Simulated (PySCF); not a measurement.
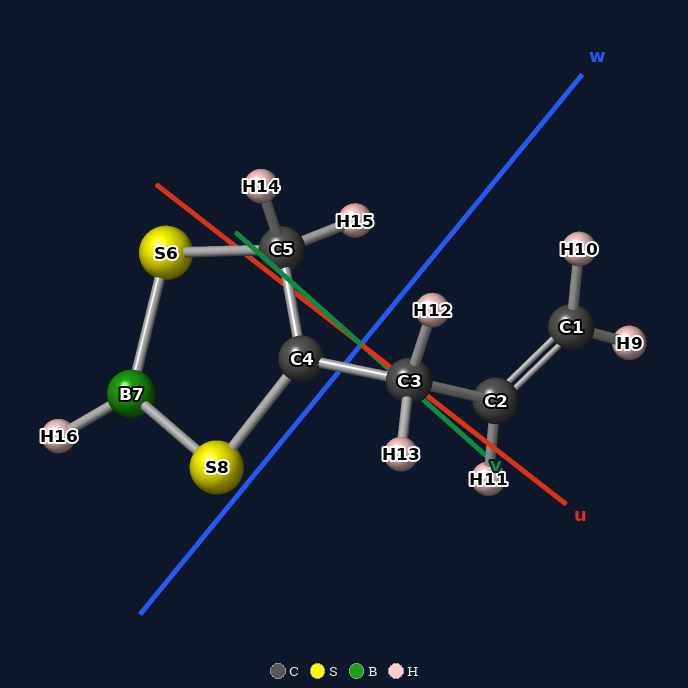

The lines u, v and w are the principal axes of the g tensor. Charge 0, doublet. The geometry was computed by an optimisation with GFN2-xTB. No frequency run is at hand to confirm it as a minimum. Level of theory: UKS B3LYP, pcH-1 on B C H S, non-relativistic, mean-field spin-orbit, GIAO (PySCF 2.14.0).

Along which axis does g lie farthest from the free-electron value?

Answer. Along u (nearly parallel to the B7–S8 bond): the shift is 4566 ppm.

Give the principal values and shifts.

| axis | g | shift (ppm) |
| --- | --- | --- |
| u | 2.00689 | 4566 |
| v | 2.00176 | −562 |
| w | 2.00373 | 1413 |

The geometry is semi-empirical. Around B such bond lengths and angles can be off by a tenth of an ångström or more and by several degrees, and values that hang on the shape move with them.

Run time: the PySCF run behind this (16 atoms in its input) took 1.9 min of wall time on one thread of Arm Neoverse V1, with a peak memory of 1 GiB. The host was shared, so the time is rough.
